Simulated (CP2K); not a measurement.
# B3LYP/6-31G(d) (spherical functions) run of GeHCl3 (SMILES [Cl][GeH]([Cl])[Cl])

What is the vertical ionisation energy of GeHCl3 at B3LYP/6-31G* (spherical functions)? 

The results are computed with CP2K 2026.2.

7 further runs of the same task are left out: 7 that didn't finish. Runs told in other sessions of the task aren't counted.

## (1) The molecule

GeHCl3 has 5 atoms, charge 0, and is taken as a singlet. SMILES: `[Cl][GeH]([Cl])[Cl]`. The coordinates come from a PBE0-D4/def2-TZVP relaxation.

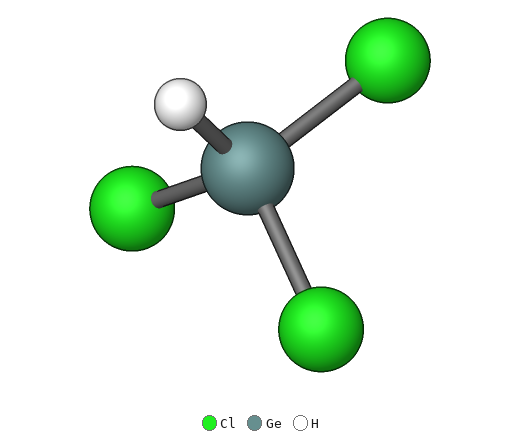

Viewed from a chosen angle; chlorine green, germanium teal, hydrogen white.

## (2) The energy at B3LYP/6-31G(d) (spherical functions)

run.inp

```
&GLOBAL
  PROJECT run
  RUN_TYPE ENERGY
  PRINT_LEVEL MEDIUM
&END

&FORCE_EVAL
  METHOD QS
  &DFT
    BASIS_SET_FILE_NAME ./6_31gs.basis
    POTENTIAL_FILE_NAME POTENTIAL
    CHARGE 0
    MULTIPLICITY 1
    ! Quickstep
    &QS
      METHOD GAPW
      EPS_DEFAULT 1.0E-10
    &END
    &MGRID
      CUTOFF 280
      REL_CUTOFF 50
      NGRIDS 4
    &END
    ! cluster boundary conditions
    &POISSON
      PERIODIC NONE
      POISSON_SOLVER MULTIPOLE
    &END
    ! SCF settings
    &SCF
      SCF_GUESS ATOMIC
      EPS_SCF 1.0E-07
      MAX_SCF 100
      ADDED_MOS 3
      &DIAGONALIZATION
        ALGORITHM STANDARD
      &END
      &MIXING
        METHOD DIRECT_P_MIXING
        ALPHA 0.4
      &END
    &END
    ! functional
    &XC
      &XC_FUNCTIONAL
        &HYB_GGA_XC_B3LYP
        &END
      &END
      ! exact exchange
      &HF
        FRACTION 0.2
        &SCREENING
          EPS_SCHWARZ 1.0E-10
          SCREEN_ON_INITIAL_P F
        &END
        &INTERACTION_POTENTIAL
          POTENTIAL_TYPE COULOMB
        &END
        &MEMORY
          MAX_MEMORY 1050
        &END
      &END
    &END
    ! extra output
    &PRINT
      &MOMENTS
        PERIODIC F
        REFERENCE COM
        MAX_MOMENT 1
      &END
      &MO ON
        ENERGIES T
        OCCUPATION_NUMBERS T
        NDIGITS 6
        &EACH
          QS_SCF 0
        &END
        ADD_LAST NUMERIC
      &END
      &LOWDIN ON
      &END
      &HIRSHFELD OFF
      &END
    &END
  &END
  ! structure
  &SUBSYS
    &CELL
      ABC [angstrom] 9.3 10 10.4
      PERIODIC NONE
    &END
    &COORD
      Cl    -1.177700    -0.012800     1.700700
      Ge     0.102400     0.090600     0.006200
      Cl     1.117900    -1.767600    -0.185300
      Cl    -1.095100     0.385600    -1.725800
      H      1.102600     1.230700     0.163000
    &END
    &TOPOLOGY
      &CENTER_COORDINATES
      &END
    &END
    &KIND Cl
      BASIS_SET 6-31Gs
      POTENTIAL ALL
      LEBEDEV_GRID 194
      RADIAL_GRID 100
    &END
    &KIND Ge
      BASIS_SET 6-31Gs
      POTENTIAL ALL
      LEBEDEV_GRID 194
      RADIAL_GRID 100
    &END
    &KIND H
      BASIS_SET 6-31Gs
      POTENTIAL ALL
      LEBEDEV_GRID 194
      RADIAL_GRID 100
    &END
  &END
&END
```

On the command line:

```sh
$ OMP_NUM_THREADS=1 cp2k.psmp -i run.inp > run.out 2>&1
```

The log of the run:

```text
CP2K| version string:                                       CP2K version 2026.2
[...]
 GLOBAL| Method name                                                        CP2K
[...]
 GLOBAL| Run type                                                         ENERGY
[...]
 DFT| Spin restricted Kohn-Sham (RKS) calculation                            RKS
 DFT| Multiplicity                                                             1
[...]
 DFT| Charge                                                                   0
[...]
 FUNCTIONAL| HYB_GGA_XC_B3LYP:
[...]
 QS| Method:                                                                GAPW
[...]
 QS| Density cutoff [a.u.]:                                                140.0
[...]
 QS| Relative density cutoff [a.u.]:                                        25.0
[...]
                             - Atoms:                                          5
[...]
                             - Spherical basis functions:                     88
[...]
 Number of electrons:                                                         84
[...]
     1 P_Mix/Diag. 0.40E+00   15.6     0.68591037     -3458.5344008869 -3.46E+03
[...]
    14 DIIS/Diag.  0.35E-07    2.0     0.00000003     -3458.0670608922  9.09E-13
  *** SCF run converged in    14 steps ***
[...]
  Overlap energy of the core charge distribution:               0.00000750815899
  Self energy of the core charge distribution:              -1132.87306199427735
  Core Hamiltonian energy:                                  -2499.95210013163296
  Hartree energy:                                             261.54758768891054
  Exchange-correlation energy:                                -20.30249633997138
  Hartree-Fock Exchange energy:                               -32.09679829605768
[...]
                     Mulliken Population Analysis
 #  Atom  Element  Kind  Atomic population                           Net charge
       1     Cl       1         17.102966                             -0.102966
       2     Ge       2         31.791688                              0.208312
       3     Cl       1         17.102975                             -0.102975
       4     Cl       1         17.103009                             -0.103009
       5     H        3          0.899363                              0.100637
 # Total charge                             84.000000                  0.000000
[...]
  Dipole moment [Debye]
    X=  0.1098006E+01 Y=  0.1236316E+01 Z=  0.1697246E+00  Total=      1.6621977
 ENERGY| Total FORCE_EVAL ( QS ) energy [hartree]          -3458.067060892163681
[...]
```

It took 47 s on 1 thread of Intel Xeon 6975P-C (Granite Rapids), shared host; peak memory 0.66 GiB.

## (3) The doublet cation

qs.inp

```
&GLOBAL
   PROJECT qs
   RUN_TYPE ENERGY
   PRINT_LEVEL MEDIUM
&END

&FORCE_EVAL
   METHOD QUICKSTEP
   &DFT
      BASIS_SET_FILE_NAME ./6_31gs.basis
      POTENTIAL_FILE_NAME POTENTIAL
      CHARGE 1
      MULTIPLICITY 2
      UKS T
      &QS
         METHOD GAPW
         EPS_DEFAULT 1.0E-10
      &END
      &MGRID
         CUTOFF 280
         REL_CUTOFF 50
         NGRIDS 4
      &END
      &POISSON
         PERIODIC NONE
         POISSON_SOLVER MULTIPOLE
      &END
      &SCF
         SCF_GUESS ATOMIC
         EPS_SCF 1.0E-07
         MAX_SCF 150
         ADDED_MOS 10
         &DIAGONALIZATION
            ALGORITHM STANDARD
         &END
         &MIXING
            METHOD DIRECT_P_MIXING
            ALPHA 0.4
         &END
      &END
      &XC
         &XC_FUNCTIONAL
            &HYB_GGA_XC_B3LYP
            &END
         &END
         &HF
            FRACTION 0.2
            &SCREENING
               EPS_SCHWARZ 1.0E-10
               SCREEN_ON_INITIAL_P F
            &END
            &INTERACTION_POTENTIAL
               POTENTIAL_TYPE COULOMB
            &END
            &MEMORY
               MAX_MEMORY 1050
            &END
         &END
      &END
      &PRINT
         &MOMENTS
            PERIODIC F
            REFERENCE COM
            MAX_MOMENT 1
         &END
         &MO ON
            ENERGIES T
            OCCUPATION_NUMBERS T
            NDIGITS 6
            &EACH
               QS_SCF 0
            &END
            ADD_LAST NUMERIC
         &END
         &LOWDIN ON
         &END
         &HIRSHFELD OFF
         &END
      &END
   &END
   &SUBSYS
      &CELL
         ABC [angstrom] 9.3 10 10.4
         PERIODIC NONE
      &END
      &COORD
         Cl    -1.177700    -0.012800     1.700700
         Ge     0.102400     0.090600     0.006200
         Cl     1.117900    -1.767600    -0.185300
         Cl    -1.095100     0.385600    -1.725800
         H      1.102600     1.230700     0.163000
      &END
      &TOPOLOGY
         &CENTER_COORDINATES
         &END
      &END
      &KIND Cl
         BASIS_SET 6-31Gs
         POTENTIAL ALL
         LEBEDEV_GRID 194
         RADIAL_GRID 100
      &END
      &KIND Ge
         BASIS_SET 6-31Gs
         POTENTIAL ALL
         LEBEDEV_GRID 194
         RADIAL_GRID 100
      &END
      &KIND H
         BASIS_SET 6-31Gs
         POTENTIAL ALL
         LEBEDEV_GRID 194
         RADIAL_GRID 100
      &END
   &END
&END
```

On the command line:

```sh
$ OMP_NUM_THREADS=1 cp2k.psmp -i qs.inp -o qs.out
```

The log of the run:

```text
CP2K| version string:                                       CP2K version 2026.2
[...]
 GLOBAL| Method name                                                        CP2K
[...]
 GLOBAL| Run type                                                         ENERGY
[...]
 DFT| Spin unrestricted (spin-polarized) Kohn-Sham calculation               UKS
 DFT| Multiplicity                                                             2
[...]
 DFT| Charge                                                                   1
[...]
 FUNCTIONAL| HYB_GGA_XC_B3LYP:
[...]
 QS| Method:                                                                GAPW
[...]
 QS| Density cutoff [a.u.]:                                                140.0
[...]
 QS| Relative density cutoff [a.u.]:                                        25.0
[...]
                             - Atoms:                                          5
[...]
                             - Spherical basis functions:                     88
[...]
 Number of electrons:                                                         42
[...]
     1 P_Mix/Diag. 0.40E+00   12.3     0.22360655     -3434.1228759841 -3.43E+03
[...]
   142 DIIS/Diag.  0.60E-07    3.4     0.00000009     -3457.6529453400 -3.18E-12
  *** SCF run converged in   142 steps ***
[...]
  Overlap energy of the core charge distribution:               0.00000750815899
  Self energy of the core charge distribution:              -1132.87306199427735
  Core Hamiltonian energy:                                  -2500.23845222800219
  Hartree energy:                                             261.89367077428824
  Exchange-correlation energy:                                -20.01818201105983
  Hartree-Fock Exchange energy:                               -32.01629183141517
[...]
  Ideal and single determinant S**2 :                    0.750000       0.754291
[...]
                     Mulliken Population Analysis
 #  Atom  Element  Kind  Atomic population (alpha,beta) Net charge  Spin moment
       1     Cl       1         8.575593     8.220093     0.204313     0.355500
       2     Ge       2        15.865024    15.932771     0.202206    -0.067747
       3     Cl       1         8.576306     8.216283     0.207411     0.360022
       4     Cl       1         8.575456     8.220084     0.204459     0.355372
       5     H        3         0.407621     0.410768     0.181611    -0.003147
 # Total charge and spin       42.000000    41.000000     1.000000     1.000000
[...]
  Dipole moment [Debye]
    X=  0.6302332E+00 Y=  0.6699869E+00 Z=  0.9205105E-01  Total=      0.9244186
 ENERGY| Total FORCE_EVAL ( QS ) energy [hartree]          -3457.652945340020779
[...]
```

Wall time 9.9 min (1 thread of Intel Xeon 6975P-C (Granite Rapids), shared host); peak memory 0.78 GiB.

## (4) Outcome

At B3LYP/6-31G* (spherical functions):

| quantity | value |
| --- | --- |
| singlet GeHCl3: total energy | -3458.06706 Eh |
| singlet GeHCl3: dipole moment | 1.66 D |
| singlet GeHCl3: HOMO energy | -8.99 eV |
| singlet GeHCl3: LUMO energy | -1.69 eV |
| singlet GeHCl3: HOMO–LUMO gap | 7.30 eV |
| doublet cation: total energy | -3457.65295 Eh |
| doublet cation: HOMO energy (highest over α and β) | -14.96 eV |
| doublet cation: LUMO energy (lowest over α and β) | -13.55 eV |
| doublet cation: ⟨S²⟩ | 0.754 |
| vertical ionisation energy (to the doublet cation) | 11.269 eV |

In words: Removing an electron at fixed nuclei costs 11.27 eV (260 kcal/mol). The negative HOMO energy of the first species, 8.99 eV, lies 2.27 eV below that difference.
